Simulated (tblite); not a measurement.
**Run report: C$_{12}$H$_{8}$Se, geometry relaxation (part 1 of 2)**

The run: geometry relaxation of C$_{12}$H$_{8}$Se, SMILES c1ccc2c(c1)[se]c1ccccc12. Method and program: GFN2-xTB geometry optimisation, gas phase (tblite 0.8.0).

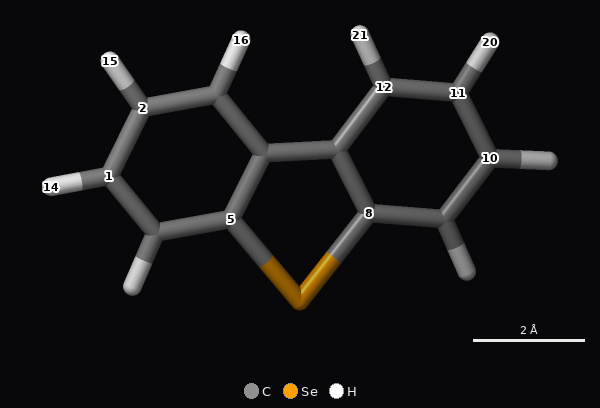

*The structure as given in the input (stick view, seen at a tilt; atoms are numbered from 1 in the order of the input).*

## Key numbers

```csv
quantity,value
outcome,converged
total energy,−896.4316 eV
hardware,"1 CPU thread, shared host"
peak memory,0.18 GiB
```

## Input file
```
{"job": {"kind": "relax", "xc": "GFN2-xTB", "basis": "xTB"}, "charge": 0, "multiplicity": 1}
C      3.515600     0.150900     0.182600
C      2.861200    -1.006900     0.547500
C      1.504700    -1.166000     0.520800
C      0.663100    -0.093000     0.071200
C      1.309600     1.027000    -0.273300
C      2.693000     1.187300    -0.245400
Se     0.087000     2.530000    -0.905500
C     -1.232100     1.059400    -0.460500
C     -2.607900     1.237900    -0.624700
C     -3.496500     0.221700    -0.316600
C     -2.940600    -0.955100     0.136900
C     -1.582700    -1.135200     0.297500
C     -0.676700    -0.086400    -0.006300
H      4.584000     0.280900     0.208500
H      3.436100    -1.859600     0.905700
H      1.016000    -2.099200     0.833200
H      3.153000     2.105900    -0.536300
H     -2.999600     2.176500    -0.989500
H     -4.564600     0.326100    -0.424400
H     -3.559000    -1.815300     0.411400
H     -1.172700    -2.070000     0.666700
```

The first line tells a small driver script what to run in tblite; the rest is the geometry in Å.

Run as:
```bash
OMP_NUM_THREADS=1 python <driver script> task.json out
```

## Output
```
step      E/eV     max force
  0    -895.61068    5.239
  1    -896.12300    2.512
  2    -896.30394    1.357
  3    -896.37641    0.526
  4    -896.40609    0.357
  5    -896.41510    0.198
  6    -896.41978    0.149
  7    -896.42186    0.128
  8    -896.42393    0.089
  9    -896.42534    0.079
 10    -896.42642    0.064
 11    -896.42703    0.064
 12    -896.42748    0.061
 13    -896.42793    0.054
 14    -896.42839    0.074
 15    -896.42886    0.056
 16    -896.42939    0.049
 17    -896.43001    0.055
 18    -896.43058    0.047
 19    -896.43094    0.042
 20    -896.43114    0.033
 21    -896.43128    0.034
 22    -896.43140    0.025
 23    -896.43147    0.017
 24    -896.43150    0.010
 25    -896.43152    0.011
 26    -896.43154    0.012
 27    -896.43156    0.010
```

## Trajectory as extended XYZ (Å, eV, eV/Å), 23 of the 28 frames kept, from step=0 to step=27
```
21
Properties=species:S:1:pos:R:3:forces:R:3 step=0 energy=-895.61068
C     3.5156    0.1509    0.1826   -0.9720   0.8340  -0.4100
C     2.8612   -1.0069    0.5475    0.4720  -1.4390   0.6430
C     1.5047   -1.1660    0.5208   -1.1800   0.4110  -0.2660
C     0.6631   -0.0930    0.0712    4.0800  -2.9530   1.4440
C     1.3096    1.0270   -0.2733    1.4500   3.6310  -1.3040
C     2.6930    1.1873   -0.2454    0.2030  -0.2830   0.1660
Se    0.0870    2.5300   -0.9055   -0.0820  -2.5920   0.9590
C    -1.2321    1.0594   -0.4605   -1.3210   3.1210  -1.2340
C    -2.6079    1.2379   -0.6247   -0.0490   0.2680  -0.0570
C    -3.4965    0.2217   -0.3166    0.5900   0.3200  -0.1100
C    -2.9406   -0.9551    0.1369    0.1230  -1.4820   0.6170
C    -1.5827   -1.1352    0.2975    0.3750   0.4130  -0.0710
C    -0.6767   -0.0864   -0.0063   -4.1190  -1.9430   0.3270
H     4.5840    0.2809    0.2085   -0.0240  -0.1530   0.0500
H     3.4361   -1.8596    0.9057    0.0640   0.1500  -0.0820
H     1.0160   -2.0992    0.8332    0.4480   0.4850  -0.1690
H     3.1530    2.1059   -0.5363   -0.0040   0.4840  -0.1770
H    -2.9996    2.1765   -0.9895    0.1230   0.0900  -0.0250
H    -4.5646    0.3261   -0.4244    0.0840   0.0990  -0.0370
H    -3.5590   -1.8153    0.4114   -0.0320   0.3990  -0.1760
H    -1.1727   -2.0700    0.6667   -0.2270   0.1400  -0.0880
21
Properties=species:S:1:pos:R:3:forces:R:3 step=1 energy=-896.12300
C     3.5017    0.1629    0.1767   -0.2120  -1.2480   0.4050
C     2.8680   -1.0274    0.5567    0.1830   0.3720  -0.0540
C     1.4878   -1.1601    0.5170    1.1850  -1.2980   0.5350
C     0.7214   -0.1352    0.0918   -1.5830   1.8420  -0.6430
C     1.3303    1.0789   -0.2920   -0.6210   0.0680  -0.1610
C     2.6959    1.1832   -0.2430    0.2640   1.3200  -0.4200
Se    0.0859    2.4929   -0.8918   -0.0140  -1.9360   0.7200
C    -1.2510    1.1040   -0.4782    0.3870   0.2210  -0.0660
C    -2.6086    1.2417   -0.6255   -0.5060   0.8040  -0.2970
C    -3.4880    0.2263   -0.3182    0.4110  -0.9830   0.3560
C    -2.9389   -0.9763    0.1457   -0.4410   0.3090  -0.0810
C    -1.5773   -1.1293    0.2965   -0.8090  -1.1930   0.4020
C    -0.7355   -0.1142   -0.0017    1.7160   1.5130  -0.5220
H     4.5837    0.2787    0.2092   -0.3780  -0.1150   0.0120
H     3.4370   -1.8574    0.9045    0.4200  -0.3790   0.1440
H     1.0224   -2.0923    0.8308    0.1810   0.1740  -0.0730
H     3.1530    2.1128   -0.5388    0.0910   0.2570  -0.0910
H    -2.9978    2.1778   -0.9899   -0.1010   0.2150  -0.0840
H    -4.5635    0.3275   -0.4250    0.3000   0.0860  -0.0190
H    -3.5594   -1.8096    0.4089   -0.3610  -0.1290   0.0010
H    -1.1759   -2.0680    0.6655   -0.1130   0.0990  -0.0620
21
Properties=species:S:1:pos:R:3:forces:R:3 step=2 energy=-896.30394
C     3.4969    0.1504    0.1804   -0.2190   0.0960  -0.0630
C     2.8712   -1.0266    0.5576    0.0520  -0.2830   0.1580
C     1.4987   -1.1742    0.5225    0.1960   0.3130  -0.1040
C     0.7128   -0.1209    0.0878   -0.2590   0.5010  -0.1080
C     1.3265    1.0884   -0.2970   -0.2030  -0.1040  -0.0460
C     2.6995    1.1979   -0.2475    0.1770   0.2070  -0.0420
Se    0.0855    2.4642   -0.8811   -0.0230  -1.2710   0.4760
C    -1.2496    1.1141   -0.4819    0.0800  -0.0220  -0.0020
C    -2.6146    1.2517   -0.6291   -0.2670   0.0850  -0.0280
C    -3.4819    0.2156   -0.3143    0.1690   0.0330  -0.0150
C    -2.9437   -0.9762    0.1463   -0.0730  -0.1980   0.1130
C    -1.5858   -1.1422    0.3010    0.0180   0.2620  -0.0650
C    -0.7255   -0.1013   -0.0069    0.3380   0.3360  -0.1730
H     4.5792    0.2770    0.2095   -0.3950  -0.1630   0.0270
H     3.4420   -1.8615    0.9060    0.3750  -0.2530   0.0960
H     1.0256   -2.0891    0.8296    0.0530  -0.1570   0.0410
H     3.1540    2.1170   -0.5403    0.2650   0.5010  -0.1650
H    -2.9987    2.1805   -0.9909   -0.2530   0.4140  -0.1650
H    -4.5598    0.3287   -0.4253    0.3830   0.0230   0.0080
H    -3.5637   -1.8101    0.4085   -0.3990  -0.1340   0.0040
H    -1.1778   -2.0665    0.6646   -0.0160  -0.1870   0.0520
21
Properties=species:S:1:pos:R:3:forces:R:3 step=4 energy=-896.40609
C     3.4840    0.1512    0.1787   -0.1180   0.1660  -0.0540
C     2.8756   -1.0375    0.5646   -0.0170  -0.0430   0.0320
C     1.5043   -1.1682    0.5208   -0.1280   0.1440  -0.0340
C     0.7108   -0.1051    0.0862    0.1750  -0.2890   0.1160
C     1.3260    1.0926   -0.3020    0.2280  -0.1650   0.0670
C     2.7060    1.2128   -0.2514    0.0870   0.0580  -0.0190
Se    0.0840    2.4020   -0.8578   -0.0280   0.1190  -0.0370
C    -1.2534    1.1192   -0.4849   -0.1980  -0.2200   0.0490
C    -2.6246    1.2619   -0.6324   -0.0540   0.0600  -0.0230
C    -3.4722    0.2135   -0.3136    0.1050   0.1340  -0.0360
C    -2.9458   -0.9851    0.1518    0.0460  -0.0420   0.0360
C    -1.5854   -1.1375    0.3008    0.1490   0.0870  -0.0140
C    -0.7205   -0.0896   -0.0144   -0.1810  -0.2730   0.0750
H     4.5606    0.2688    0.2110   -0.1370  -0.0960   0.0210
H     3.4609   -1.8737    0.9106    0.1530   0.0020  -0.0050
H     1.0314   -2.0903    0.8293    0.0590   0.0360  -0.0260
H     3.1657    2.1397   -0.5479    0.1100   0.1400  -0.0500
H    -3.0103    2.1982   -0.9980   -0.1610   0.1110  -0.0450
H    -4.5422    0.3304   -0.4252    0.0980   0.0090  -0.0070
H    -3.5835   -1.8156    0.4083   -0.1700   0.0350  -0.0300
H    -1.1804   -2.0707    0.6652   -0.0180   0.0270  -0.0170
21
Properties=species:S:1:pos:R:3:forces:R:3 step=5 energy=-896.41510
C     3.4803    0.1531    0.1779   -0.0400   0.0410  -0.0020
C     2.8759   -1.0389    0.5658    0.0020   0.0220   0.0040
C     1.5036   -1.1662    0.5205   -0.0100  -0.0460   0.0410
C     0.7121   -0.1068    0.0875    0.0840  -0.1700   0.0560
C     1.3298    1.0896   -0.3012    0.1150  -0.0820   0.0390
C     2.7084    1.2169   -0.2526    0.0460   0.0520  -0.0220
Se    0.0833    2.3958   -0.8553   -0.0250   0.1690  -0.0570
C    -1.2572    1.1154   -0.4842   -0.1000  -0.1190   0.0220
C    -2.6270    1.2650   -0.6335   -0.0010   0.0730  -0.0280
C    -3.4689    0.2148   -0.3138    0.0150   0.0270  -0.0010
C    -2.9455   -0.9864    0.1530    0.0400   0.0110   0.0090
C    -1.5833   -1.1366    0.3009   -0.0280  -0.0670   0.0250
C    -0.7214   -0.0918   -0.0144   -0.0710  -0.1750   0.0580
H     4.5556    0.2660    0.2115   -0.0640  -0.0740   0.0190
H     3.4663   -1.8755    0.9111    0.0790   0.0840  -0.0380
H     1.0334   -2.0895    0.8287    0.0360   0.0230  -0.0200
H     3.1692    2.1451   -0.5498    0.0730   0.0770  -0.0300
H    -3.0147    2.2025   -0.9997   -0.1180   0.0460  -0.0180
H    -4.5381    0.3308   -0.4254    0.0530   0.0060  -0.0080
H    -3.5894   -1.8158    0.4077   -0.0930   0.0960  -0.0430
H    -1.1811   -2.0705    0.6648    0.0050   0.0050  -0.0050
21
Properties=species:S:1:pos:R:3:forces:R:3 step=6 energy=-896.41978
C     3.4777    0.1545    0.1776    0.0060  -0.0270   0.0230
C     2.8762   -1.0391    0.5665    0.0180   0.0490  -0.0070
C     1.5037   -1.1665    0.5214    0.0770  -0.1110   0.0630
C     0.7137   -0.1101    0.0889   -0.0130  -0.0280  -0.0020
C     1.3334    1.0863   -0.3001   -0.0260   0.0040   0.0030
C     2.7105    1.2203   -0.2538    0.0250   0.0470  -0.0200
Se    0.0824    2.3952   -0.8549   -0.0160   0.0810  -0.0270
C    -1.2608    1.1111   -0.4835    0.0410  -0.0230   0.0010
C    -2.6283    1.2682   -0.6347   -0.0280   0.0170  -0.0110
C    -3.4671    0.2157   -0.3139    0.0270   0.0000   0.0100
C    -2.9446   -0.9867    0.1537   -0.0640   0.0430  -0.0150
C    -1.5833   -1.1378    0.3016   -0.0510  -0.1280   0.0430
C    -0.7224   -0.0957   -0.0134    0.0200  -0.0440   0.0200
H     4.5515    0.2629    0.2122    0.0080  -0.0540   0.0180
H     3.4709   -1.8747    0.9107    0.0430   0.1150  -0.0490
H     1.0351   -2.0888    0.8280    0.0050  -0.0410   0.0040
H     3.1726    2.1497   -0.5514    0.0360   0.0180  -0.0120
H    -3.0195    2.2058   -1.0010   -0.0730   0.0010   0.0010
H    -4.5347    0.3311   -0.4256   -0.0090   0.0030  -0.0100
H    -3.5944   -1.8139    0.4065   -0.0440   0.1220  -0.0470
H    -1.1814   -2.0705    0.6646    0.0160  -0.0450   0.0150
21
Properties=species:S:1:pos:R:3:forces:R:3 step=7 energy=-896.42186
C     3.4766    0.1551    0.1777    0.0260  -0.0110   0.0160
C     2.8766   -1.0385    0.5667    0.0200   0.0430  -0.0060
C     1.5047   -1.1681    0.5227    0.0620  -0.0830   0.0450
C     0.7145   -0.1123    0.0896   -0.0330   0.0280  -0.0200
C     1.3346    1.0850   -0.2996   -0.0580   0.0320  -0.0100
C     2.7119    1.2223   -0.2545   -0.0100   0.0220  -0.0110
Se    0.0818    2.3962   -0.8551   -0.0110   0.0070  -0.0020
C    -1.2616    1.1088   -0.4831    0.0490   0.0230  -0.0120
C    -2.6294    1.2696   -0.6353    0.0300   0.0180  -0.0070
C    -3.4658    0.2164   -0.3138   -0.0310  -0.0070   0.0070
C    -2.9454   -0.9862    0.1538   -0.0120   0.0380  -0.0120
C    -1.5838   -1.1401    0.3025   -0.0900  -0.0870   0.0250
C    -0.7230   -0.0984   -0.0126    0.0510   0.0100   0.0020
H     4.5499    0.2606    0.2128    0.0400  -0.0410   0.0160
H     3.4737   -1.8724    0.9096    0.0460   0.1010  -0.0410
H     1.0359   -2.0894    0.8279   -0.0020  -0.0740   0.0180
H     3.1747    2.1520   -0.5524    0.0170  -0.0080  -0.0050
H    -3.0229    2.2073   -1.0015   -0.0430  -0.0280   0.0130
H    -4.5333    0.3313   -0.4259   -0.0170   0.0020  -0.0090
H    -3.5974   -1.8110    0.4052   -0.0530   0.0970  -0.0370
H    -1.1812   -2.0714    0.6648    0.0170  -0.0810   0.0290
21
Properties=species:S:1:pos:R:3:forces:R:3 step=9 energy=-896.42534
C     3.4761    0.1574    0.1780    0.0240   0.0410  -0.0120
C     2.8781   -1.0358    0.5670   -0.0020   0.0150  -0.0010
C     1.5076   -1.1726    0.5260   -0.0320   0.0310  -0.0200
C     0.7156   -0.1156    0.0904   -0.0110   0.0280  -0.0030
C     1.3345    1.0844   -0.2991   -0.0310   0.0190  -0.0070
C     2.7130    1.2259   -0.2560   -0.0360  -0.0220   0.0100
Se    0.0802    2.3974   -0.8553    0.0050  -0.0750   0.0250
C    -1.2610    1.1060   -0.4831    0.0160   0.0290  -0.0080
C    -2.6293    1.2721   -0.6364    0.0480  -0.0180   0.0090
C    -3.4649    0.2187   -0.3140   -0.0320   0.0210  -0.0110
C    -2.9472   -0.9839    0.1535    0.0280   0.0060  -0.0020
C    -1.5867   -1.1463    0.3047    0.0050   0.0310  -0.0110
C    -0.7231   -0.1033   -0.0111    0.0080   0.0290  -0.0130
H     4.5497    0.2547    0.2147    0.0550  -0.0010   0.0050
H     3.4817   -1.8638    0.9061    0.0670   0.0290  -0.0070
H     1.0374   -2.0947    0.8287    0.0250  -0.0560   0.0190
H     3.1790    2.1553   -0.5542   -0.0240  -0.0420   0.0050
H    -3.0306    2.2081   -1.0017    0.0220  -0.0470   0.0210
H    -4.5323    0.3318   -0.4268   -0.0280   0.0100  -0.0080
H    -3.6063   -1.8016    0.4012   -0.0730   0.0230  -0.0100
H    -1.1805   -2.0774    0.6667   -0.0320  -0.0520   0.0160
21
Properties=species:S:1:pos:R:3:forces:R:3 step=10 energy=-896.42642
C     3.4767    0.1590    0.1779    0.0140   0.0290  -0.0110
C     2.8785   -1.0342    0.5670   -0.0080   0.0030   0.0010
C     1.5080   -1.1739    0.5269   -0.0360   0.0420  -0.0280
C     0.7157   -0.1161    0.0905    0.0000   0.0000   0.0110
C     1.3335    1.0848   -0.2992    0.0060  -0.0110   0.0050
C     2.7125    1.2267   -0.2563   -0.0240  -0.0270   0.0140
Se    0.0798    2.3964   -0.8549    0.0100  -0.0500   0.0160
C    -1.2601    1.1059   -0.4832   -0.0020  -0.0010   0.0040
C    -2.6283    1.2725   -0.6365    0.0130  -0.0260   0.0110
C    -3.4652    0.2200   -0.3142   -0.0060   0.0140  -0.0090
C    -2.9476   -0.9828    0.1533    0.0060  -0.0090   0.0010
C    -1.5876   -1.1482    0.3054    0.0410   0.0470  -0.0150
C    -0.7230   -0.1043   -0.0108   -0.0200   0.0060  -0.0080
H     4.5512    0.2526    0.2156    0.0280   0.0170  -0.0020
H     3.4862   -1.8597    0.9045    0.0550   0.0130   0.0000
H     1.0386   -2.0980    0.8295    0.0450  -0.0100   0.0060
H     3.1799    2.1552   -0.5547   -0.0330  -0.0310   0.0020
H    -3.0327    2.2071   -1.0012    0.0390  -0.0290   0.0150
H    -4.5329    0.3323   -0.4274   -0.0160   0.0160  -0.0070
H    -3.6111   -1.7974    0.3994   -0.0560   0.0090  -0.0030
H    -1.1811   -2.0808    0.6678   -0.0560  -0.0030  -0.0020
21
Properties=species:S:1:pos:R:3:forces:R:3 step=11 energy=-896.42703
C     3.4774    0.1601    0.1778    0.0040   0.0060  -0.0030
C     2.8787   -1.0332    0.5670    0.0020  -0.0030   0.0010
C     1.5078   -1.1741    0.5270   -0.0120   0.0300  -0.0200
C     0.7154   -0.1161    0.0907    0.0050  -0.0210   0.0170
C     1.3329    1.0848   -0.2991    0.0170  -0.0290   0.0130
C     2.7117    1.2267   -0.2562    0.0010  -0.0210   0.0130
Se    0.0798    2.3950   -0.8545    0.0110  -0.0170   0.0040
C    -1.2594    1.1058   -0.4833   -0.0240  -0.0140   0.0080
C    -2.6276    1.2721   -0.6363    0.0050  -0.0180   0.0090
C    -3.4655    0.2208   -0.3145   -0.0060  -0.0070  -0.0030
C    -2.9479   -0.9822    0.1531    0.0100  -0.0120   0.0020
C    -1.5874   -1.1486    0.3055    0.0010   0.0330  -0.0130
C    -0.7230   -0.1045   -0.0109   -0.0150  -0.0110   0.0000
H     4.5526    0.2519    0.2159    0.0030   0.0270  -0.0070
H     3.4895   -1.8572    0.9036    0.0330   0.0120   0.0000
H     1.0401   -2.0999    0.8301    0.0500   0.0190  -0.0040
H     3.1796    2.1545   -0.5548   -0.0330  -0.0140  -0.0040
H    -3.0329    2.2058   -1.0006    0.0400  -0.0070   0.0060
H    -4.5336    0.3328   -0.4278    0.0030   0.0170  -0.0050
H    -3.6146   -1.7949    0.3984   -0.0350   0.0050  -0.0010
H    -1.1825   -2.0827    0.6683   -0.0580   0.0230  -0.0120
21
Properties=species:S:1:pos:R:3:forces:R:3 step=12 energy=-896.42748
C     3.4779    0.1608    0.1777    0.0040  -0.0130   0.0050
C     2.8788   -1.0324    0.5669    0.0120  -0.0040   0.0000
C     1.5077   -1.1739    0.5267    0.0240   0.0020  -0.0040
C     0.7151   -0.1164    0.0911    0.0000  -0.0240   0.0140
C     1.3327    1.0844   -0.2988    0.0190  -0.0300   0.0150
C     2.7112    1.2263   -0.2559    0.0090  -0.0120   0.0080
Se    0.0800    2.3936   -0.8540    0.0090   0.0080  -0.0050
C    -1.2593    1.1056   -0.4831   -0.0140  -0.0210   0.0100
C    -2.6270    1.2716   -0.6361   -0.0140  -0.0100   0.0040
C    -3.4658    0.2211   -0.3147   -0.0010  -0.0160   0.0010
C    -2.9480   -0.9820    0.1530   -0.0190  -0.0090  -0.0010
C    -1.5874   -1.1484    0.3054   -0.0200   0.0080  -0.0060
C    -0.7231   -0.1046   -0.0110   -0.0100  -0.0190   0.0060
H     4.5537    0.2519    0.2160   -0.0140   0.0300  -0.0090
H     3.4924   -1.8552    0.9030    0.0120   0.0120  -0.0010
H     1.0421   -2.1009    0.8304    0.0450   0.0290  -0.0090
H     3.1787    2.1536   -0.5550   -0.0280   0.0030  -0.0080
H    -3.0323    2.2049   -1.0000    0.0350   0.0110   0.0000
H    -4.5341    0.3336   -0.4282    0.0120   0.0160  -0.0040
H    -3.6176   -1.7931    0.3977   -0.0110   0.0060   0.0000
H    -1.1846   -2.0835    0.6685   -0.0500   0.0320  -0.0140
21
Properties=species:S:1:pos:R:3:forces:R:3 step=14 energy=-896.42839
C     3.4794    0.1616    0.1778    0.0080  -0.0120   0.0060
C     2.8805   -1.0312    0.5668    0.0350  -0.0010  -0.0020
C     1.5093   -1.1736    0.5262    0.0630  -0.0340   0.0200
C     0.7146   -0.1181    0.0925   -0.0020  -0.0150   0.0000
C     1.3329    1.0818   -0.2974   -0.0060  -0.0070   0.0060
C     2.7108    1.2251   -0.2550    0.0050   0.0120  -0.0070
Se    0.0808    2.3911   -0.8534    0.0010   0.0180  -0.0070
C    -1.2595    1.1040   -0.4824    0.0140  -0.0110   0.0050
C    -2.6266    1.2700   -0.6354   -0.0080   0.0150  -0.0060
C    -3.4666    0.2209   -0.3151   -0.0070   0.0000  -0.0020
C    -2.9498   -0.9819    0.1526   -0.0500   0.0080  -0.0080
C    -1.5893   -1.1478    0.3049   -0.0570  -0.0310   0.0060
C    -0.7237   -0.1061   -0.0107    0.0070  -0.0170   0.0120
H     4.5550    0.2539    0.2157   -0.0130   0.0300  -0.0090
H     3.4989   -1.8506    0.9018   -0.0130  -0.0100   0.0050
H     1.0486   -2.1016    0.8305    0.0130   0.0010  -0.0020
H     3.1753    2.1525   -0.5560   -0.0140   0.0240  -0.0120
H    -3.0291    2.2038   -0.9990    0.0170   0.0310  -0.0090
H    -4.5343    0.3360   -0.4293    0.0020   0.0110  -0.0040
H    -3.6244   -1.7891    0.3963    0.0170  -0.0130   0.0070
H    -1.1916   -2.0837    0.6681   -0.0130   0.0020  -0.0010
```

Cost: the GFN2-xTB geometry optimisation behind this (21 atoms in its input) took 0.49 s on one thread of Arm Neoverse N1. The machine was shared, so the time is rough.
